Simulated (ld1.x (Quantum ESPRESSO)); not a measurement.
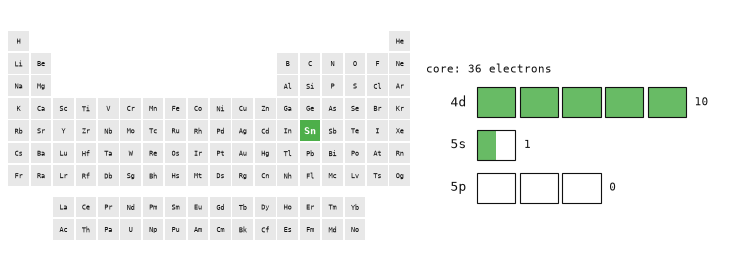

Left, the place of tin in the periodic table; right, the valence shells of the reference configuration: a box for each of the 2l + 1 orbitals, shaded by the share of the shell that is filled, with the electron count at the right.

Run report: Sn, pseudopotential generation (part 1 of 2)

System: tin (Sn, Z = 50), core [Kr], reference valence 4d10 5s1 5p0 (an ion of charge +3), valence charge 14.
Method: TM potential, PBEsol, scalar-relativistic, made with ld1.x (Quantum ESPRESSO) 7.5.

Output:
```
     Program LD1 v.7.5
     --------------------------- All-electron run ----------------------------

     Sn
     scalar relativistic calculation

     atomic number is 50.00
     dft =PBESOL   lsd =0 sic =0 latt =0  beta=0.20 tr2=1.0E-14
     Exchange-correlation= PBESOL
                           (   1   4  10   8   0   0   0)
     mesh =1243 r(mesh) = 100.78374 a.u. xmin = -7.00 dx = 0.01250
     1 Ry =  13.60569312 eV, c = 137.03599908

     n l     nl                  e(Ry)          e(Ha)          e(eV)
     1 0     1S 1( 2.00)     -2133.5928     -1066.7964    -29029.0090
     2 0     2S 1( 2.00)      -323.9657      -161.9828     -4407.7773
     2 1     2P 1( 6.00)      -291.0986      -145.5493     -3960.5976
     3 0     3S 1( 2.00)       -64.2578       -32.1289      -874.2719
     3 1     3P 1( 6.00)       -53.5187       -26.7593      -728.1583
     4 0     4S 1( 2.00)       -12.0021        -6.0011      -163.2969
     4 1     4P 1( 6.00)        -8.7532        -4.3766      -119.0938
     3 2     3D 1(10.00)       -36.9739       -18.4870      -503.0560
     4 2     4D 1(10.00)        -4.0467        -2.0234       -55.0587
     5 0     5S 1( 1.00)        -2.6430        -1.3215       -35.9605
     5 1     5P 1( 0.00)        -1.9631        -0.9816       -26.7094

     final scf error:  8.7E-15 reached in  20 iterations

     Etot =  -12345.095215 Ry,   -6172.547608 Ha, -167963.577076 eV

     Ekin =   12888.660135 Ry,    6444.330068 Ha,  175359.154568 eV
     Encl =  -29757.155039 Ry,  -14878.577519 Ha, -404866.719669 eV
     Eh   =    4845.846006 Ry,    2422.923003 Ha,   65931.093684 eV
     Exc  =    -322.446318 Ry,    -161.223159 Ha,   -4387.105658 eV

     normalization and overlap integrals

     s(1S/1S) =  1.000000  <r> =   0.0291  <r2> =    0.0011  r(max) =   0.0188
     s(2S/2S) =  1.000000  <r> =   0.1256  <r2> =    0.0186  r(max) =   0.1068
     s(2P/2P) =  1.000000  <r> =   0.1096  <r2> =    0.0147  r(max) =   0.0853
     s(3S/3S) =  1.000000  <r> =   0.3396  <r2> =    0.1318  r(max) =   0.3090
     s(3P/3P) =  1.000000  <r> =   0.3379  <r2> =    0.1325  r(max) =   0.3013
     s(4S/4S) =  1.000000  <r> =   0.8183  <r2> =    0.7577  r(max) =   0.7412
     s(4P/4P) =  1.000000  <r> =   0.8848  <r2> =    0.8944  r(max) =   0.7890
     s(3D/3D) =  1.000000  <r> =   0.3147  <r2> =    0.1176  r(max) =   0.2498
     s(4D/4D) =  1.000000  <r> =   1.0811  <r2> =    1.3788  r(max) =   0.8829
     s(5S/5S) =  1.000000  <r> =   2.1121  <r2> =    5.0022  r(max) =   1.8926
     s(5P/5P) =  1.000000  <r> =   2.4759  <r2> =    6.8921  r(max) =   2.1989

     ------------------------ End of All-electron run ------------------------

     --------------------- Generating NC pseudopotential ---------------------

      Generating local potential from pseudized AE potential:
      Matching radius rcloc =   1.4500

      Local pseudo, rcloc= 1.438 Estimated cut-off energy=    11.42 Ry

      Computing core charge for nlcc:

       r > 0.85 : true rho core
      Core charge pseudized with two Bessel functions
      Integrated core pseudo-charge :  11.53

      Wfc   5S  rcut= 1.846  Using Troullier-Martins method

      Wfc   5P  rcut= 1.756  Using Troullier-Martins method

      Wfc   4D  rcut= 1.301  Using Troullier-Martins method

     ------------------- End of pseudopotential generation -------------------

     --------------------------- All-electron run ----------------------------

     Sn
     scalar relativistic calculation

     atomic number is 50.00
     dft =PBESOL   lsd =0 sic =0 latt =0  beta=0.20 tr2=1.0E-14
     Exchange-correlation= PBESOL
                           (   1   4  10   8   0   0   0)
     mesh =1243 r(mesh) = 100.78374 a.u. xmin = -7.00 dx = 0.01250
     1 Ry =  13.60569312 eV, c = 137.03599908

     n l     nl                  e(Ry)          e(Ha)          e(eV)
     1 0     1S 1( 2.00)     -2133.5928     -1066.7964    -29029.0090
     2 0     2S 1( 2.00)      -323.9657      -161.9828     -4407.7773
     2 1     2P 1( 6.00)      -291.0986      -145.5493     -3960.5976
     3 0     3S 1( 2.00)       -64.2578       -32.1289      -874.2719
     3 1     3P 1( 6.00)       -53.5187       -26.7593      -728.1583
     4 0     4S 1( 2.00)       -12.0021        -6.0011      -163.2969
     4 1     4P 1( 6.00)        -8.7532        -4.3766      -119.0938
     3 2     3D 1(10.00)       -36.9739       -18.4870      -503.0560
     4 2     4D 1(10.00)        -4.0467        -2.0234       -55.0587
     5 0     5S 1( 1.00)        -2.6430        -1.3215       -35.9605
     5 1     5P 1( 0.00)        -1.9631        -0.9816       -26.7094

     final scf error:  8.7E-15 reached in  20 iterations

     Etot =  -12345.095215 Ry,   -6172.547608 Ha, -167963.577076 eV

     Ekin =   12888.660135 Ry,    6444.330068 Ha,  175359.154568 eV
     Encl =  -29757.155039 Ry,  -14878.577519 Ha, -404866.719669 eV
     Eh   =    4845.846006 Ry,    2422.923003 Ha,   65931.093684 eV
     Exc  =    -322.446318 Ry,    -161.223159 Ha,   -4387.105658 eV

     normalization and overlap integrals

     s(1S/1S) =  1.000000  <r> =   0.0291  <r2> =    0.0011  r(max) =   0.0188
     s(2S/2S) =  1.000000  <r> =   0.1256  <r2> =    0.0186  r(max) =   0.1068
     s(2P/2P) =  1.000000  <r> =   0.1096  <r2> =    0.0147  r(max) =   0.0853
     s(3S/3S) =  1.000000  <r> =   0.3396  <r2> =    0.1318  r(max) =   0.3090
     s(3P/3P) =  1.000000  <r> =   0.3379  <r2> =    0.1325  r(max) =   0.3013
     s(4S/4S) =  1.000000  <r> =   0.8183  <r2> =    0.7577  r(max) =   0.7412
     s(4P/4P) =  1.000000  <r> =   0.8848  <r2> =    0.8944  r(max) =   0.7890
     s(3D/3D) =  1.000000  <r> =   0.3147  <r2> =    0.1176  r(max) =   0.2498
     s(4D/4D) =  1.000000  <r> =   1.0811  <r2> =    1.3788  r(max) =   0.8829
     s(5S/5S) =  1.000000  <r> =   2.1121  <r2> =    5.0022  r(max) =   1.8926
     s(5P/5P) =  1.000000  <r> =   2.4759  <r2> =    6.8921  r(max) =   2.1989

     ------------------------ End of All-electron run ------------------------

     Computing logarithmic derivative in   2.00220
     Computing logarithmic derivative in   2.00220
     Computing the partial wave expansion
     R is outside the sphere for l=    0 j= 0.00
     R is outside the sphere for l=    1 j= 0.00
     R is outside the sphere for l=    2 j= 0.00

     ---------------------- Testing the pseudopotential ----------------------

     Sn
     scalar relativistic calculation

     atomic number is 50.00   valence charge is 14.00
     dft =PBESOL   lsd =0 sic =0 latt =0  beta=0.20 tr2=1.0E-14
     mesh =1243 r(mesh) = 100.78374 xmin = -7.00 dx = 0.01250

     n l     nl             e AE (Ry)        e PS (Ry)    De AE-PS (Ry)
     3 2     4D   1(10.00)       -4.04674       -4.04677        0.00002
     1 0     5S   1( 1.00)       -2.64305       -2.64305        0.00001
     2 1     5P   1( 0.00)       -1.96311       -1.96310       -0.00001

     eps = 1.2E-16  iter =  6

     Etot =  -12345.095215 Ry,   -6172.547608 Ha, -167963.577076 eV
     Etotps =  -157.467776 Ry,     -78.733888 Ha,   -2142.458242 eV

     Ekin =     102.733842 Ry,      51.366921 Ha,    1397.765134 eV
     Encl =    -286.347839 Ry,    -143.173920 Ha,   -3895.960830 eV
     Ehrt =      93.434013 Ry,      46.717007 Ha,    1271.234511 eV
     Ecxc =     -44.835729 Ry,     -22.417864 Ha,    -610.021166 eV
     (Ecc =     -23.239421 Ry,     -11.619710 Ha,    -316.188430 eV)
     Epseu=     -22.452064 Ry,     -11.226032 Ha,    -305.475891 eV

     ---------------------- End of pseudopotential test ----------------------
```

Output of the test run (extracts):
```
     ---------------------- Testing the pseudopotential ----------------------

     Sn
     scalar relativistic calculation

     atomic number is 50.00   valence charge is 14.00
     dft =PBESOL   lsd =0 sic =0 latt =0  beta=0.20 tr2=1.0E-14
     mesh =1243 r(mesh) = 100.78374 xmin = -7.00 dx = 0.01250

     n l     nl             e AE (Ry)        e PS (Ry)    De AE-PS (Ry)
     3 2     4D   1(10.00)       -4.04674       -4.04677        0.00002
     1 0     5S   1( 1.00)       -2.64305       -2.64305        0.00001
     2 1     5P   1( 0.00)       -1.96311       -1.96310       -0.00001

     eps = 9.2E-15  iter =  4

     Etot =  -12345.095215 Ry,   -6172.547608 Ha, -167963.577076 eV
     Etotps =  -157.467777 Ry,     -78.733889 Ha,   -2142.458253 eV

     Ekin =     102.733843 Ry,      51.366922 Ha,    1397.765143 eV
     Encl =    -286.347841 Ry,    -143.173921 Ha,   -3895.960858 eV
     Ehrt =      93.434014 Ry,      46.717007 Ha,    1271.234526 eV
     Ecxc =     -44.835729 Ry,     -22.417864 Ha,    -610.021169 eV
     (Ecc =     -23.239421 Ry,     -11.619710 Ha,    -316.188430 eV)
     Epseu=     -22.452064 Ry,     -11.226032 Ha,    -305.475894 eV

     ---------------------- End of pseudopotential test ----------------------

     ---------------------- Testing the pseudopotential ----------------------

     Sn
     scalar relativistic calculation

     atomic number is 50.00   valence charge is 14.00
     dft =PBESOL   lsd =0 sic =0 latt =0  beta=0.20 tr2=1.0E-14
     mesh =1243 r(mesh) = 100.78374 xmin = -7.00 dx = 0.01250

     n l     nl             e AE (Ry)        e PS (Ry)    De AE-PS (Ry)
     3 2     4D   1(10.00)       -1.89569       -3.18067        1.28498  !
     1 0     5S   1( 2.00)       -0.77871       -1.92205        1.14333  !
     2 1     5P   1( 2.00)       -0.27257       -0.59883        0.32626  !

     eps = 3.0E-15  iter = 27

     Etot =  -12348.908598 Ry,   -6174.454299 Ha, -168015.460794 eV
     Etotps =  -160.944954 Ry,     -80.472477 Ha,   -2189.767655 eV
     dEtot_ae =      -3.813383 Ry
     dEtot_ps =      -3.477177 Ry,   Delta E=      -0.336206 Ry

     Ekin =     101.067193 Ry,      50.533596 Ha,    1375.089209 eV
     Encl =    -298.556813 Ry,    -149.278406 Ha,   -4062.072377 eV
     Ehrt =     103.375628 Ry,      51.687814 Ha,    1406.497071 eV
     Ecxc =     -45.449916 Ry,     -22.724958 Ha,    -618.377608 eV
     (Ecc =     -23.239421 Ry,     -11.619710 Ha,    -316.188430 eV)
     Epseu=     -21.381046 Ry,     -10.690523 Ha,    -290.903949 eV

     ---------------------- End of pseudopotential test ----------------------

     ---------------------- Testing the pseudopotential ----------------------

     Sn
     scalar relativistic calculation

     atomic number is 50.00   valence charge is 14.00
     dft =PBESOL   lsd =0 sic =0 latt =0  beta=0.20 tr2=1.0E-14
     mesh =1243 r(mesh) = 100.78374 xmin = -7.00 dx = 0.01250

     n l     nl             e AE (Ry)        e PS (Ry)    De AE-PS (Ry)
     3 2     4D   1(10.00)       -2.48306       -3.18067        0.69761  !
     1 0     5S   1( 2.00)       -1.31446       -1.92205        0.60759  !
     2 1     5P   1( 1.00)       -0.75583       -0.98258        0.22675  !

     eps = 2.5E-15  iter = 25

     Etot =  -12348.401615 Ry,   -6174.200807 Ha, -168008.562931 eV
     Etotps =  -160.729874 Ry,     -80.364937 Ha,   -2186.841346 eV
     dEtot_ae =      -3.306399 Ry
     dEtot_ps =      -3.262097 Ry,   Delta E=      -0.044302 Ry

     Ekin =     101.282274 Ry,      50.641137 Ha,    1378.015536 eV
     Encl =    -298.556814 Ry,    -149.278407 Ha,   -4062.072396 eV
     Ehrt =     103.375629 Ry,      51.687814 Ha,    1406.497079 eV
     Ecxc =     -45.449916 Ry,     -22.724958 Ha,    -618.377611 eV
     (Ecc =     -23.239421 Ry,     -11.619710 Ha,    -316.188430 eV)
     Epseu=     -21.381046 Ry,     -10.690523 Ha,    -290.903954 eV

     ---------------------- End of pseudopotential test ----------------------

     ---------------------- Testing the pseudopotential ----------------------

     Sn
     scalar relativistic calculation

     atomic number is 50.00   valence charge is 14.00
     dft =PBESOL   lsd =0 sic =0 latt =0  beta=0.20 tr2=1.0E-14
     mesh =1243 r(mesh) = 100.78374 xmin = -7.00 dx = 0.01250

     n l     nl             e AE (Ry)        e PS (Ry)    De AE-PS (Ry)
     3 2     4D   1(10.00)       -3.17543       -3.18067        0.00524  !
     1 0     5S   1( 2.00)       -1.92269       -1.92205       -0.00064
     2 1     5P   1( 0.00)       -1.30750       -1.30750        0.00000

     eps = 8.4E-15  iter =  8

     Etot =  -12347.374720 Ry,   -6173.687360 Ha, -167994.591314 eV
     Etotps =  -159.747286 Ry,     -79.873643 Ha,   -2173.472552 eV
     dEtot_ae =      -2.279504 Ry
     dEtot_ps =      -2.279509 Ry,   Delta E=       0.000004 Ry

     Ekin =     102.264862 Ry,      51.132431 Ha,    1391.384327 eV
     Encl =    -298.556813 Ry,    -149.278406 Ha,   -4062.072376 eV
     Ehrt =     103.375628 Ry,      51.687814 Ha,    1406.497065 eV
     Ecxc =     -45.449916 Ry,     -22.724958 Ha,    -618.377608 eV
     (Ecc =     -23.239421 Ry,     -11.619710 Ha,    -316.188430 eV)
     Epseu=     -21.381047 Ry,     -10.690523 Ha,    -290.903959 eV

     ---------------------- End of pseudopotential test ----------------------

     ---------------------- Testing the pseudopotential ----------------------

     Sn
     scalar relativistic calculation

     atomic number is 50.00   valence charge is 14.00
     dft =PBESOL   lsd =0 sic =0 latt =0  beta=0.20 tr2=1.0E-14
     mesh =1243 r(mesh) = 100.78374 xmin = -7.00 dx = 0.01250

     n l     nl             e AE (Ry)        e PS (Ry)    De AE-PS (Ry)
     3 2     4D   1(10.00)       -1.74727       -0.27078       -1.47649  !
     1 0     5S   1( 2.00)       -0.63908       -0.20085       -0.43823  !
     2 1     5P   1( 2.30)       -0.14707       -0.04412       -0.10295  !

     eps = 8.9E-15  iter = 31

     Etot =  -12348.971244 Ry,   -6174.485622 Ha, -168016.313129 eV
     Etotps =   -26.450435 Ry,     -13.225218 Ha,    -359.876506 eV
     dEtot_ae =      -3.876028 Ry
     dEtot_ps =     131.017342 Ry,   Delta E=    -134.893370 Ry

     Ekin =      -3.211014 Ry,      -1.605507 Ha,     -43.688077 eV
     Encl =       0.000000 Ry,       0.000000 Ha,       0.000000 eV
     Ehrt =       0.000000 Ry,       0.000000 Ha,       0.000000 eV
     Ecxc =     -23.239421 Ry,     -11.619710 Ha,    -316.188430 eV
     (Ecc =     -23.239421 Ry,     -11.619710 Ha,    -316.188430 eV)

     ---------------------- End of pseudopotential test ----------------------

     ---------------------- Testing the pseudopotential ----------------------

     Sn
     scalar relativistic calculation

     atomic number is 50.00   valence charge is 14.00
     dft =PBESOL   lsd =0 sic =0 latt =0  beta=0.20 tr2=1.0E-14
     mesh =1243 r(mesh) = 100.78374 xmin = -7.00 dx = 0.01250

     n l     nl             e AE (Ry)        e PS (Ry)    De AE-PS (Ry)
     3 2     4D   1(10.00)       -2.59142       -4.04677        1.45535  !
     1 0     5S   1( 1.00)       -1.37992       -2.64305        1.26313  !
     2 1     5P   1( 2.00)       -0.80856       -0.80856        0.00000

     eps = 8.4E-15  iter = 16

     Etot =  -12347.836621 Ry,   -6173.918311 Ha, -168000.875800 eV
     Etotps =  -159.084904 Ry,     -79.542452 Ha,   -2164.460388 eV
     dEtot_ae =      -2.741406 Ry
     dEtot_ps =      -1.617127 Ry,   Delta E=      -1.124279 Ry

     Ekin =     101.116715 Ry,      50.558357 Ha,    1375.762991 eV
     Encl =    -286.347840 Ry,    -143.173920 Ha,   -3895.960831 eV
     Ehrt =      93.434013 Ry,      46.717007 Ha,    1271.234511 eV
     Ecxc =     -44.835729 Ry,     -22.417864 Ha,    -610.021166 eV
     (Ecc =     -23.239421 Ry,     -11.619710 Ha,    -316.188430 eV)
     Epseu=     -22.452064 Ry,     -11.226032 Ha,    -305.475892 eV
```

(Continued in part 2.) Outcome of the run: generated, with a ghost state.

The calculation behind this took 1.9 s (wall time) on one thread (processor not recorded).
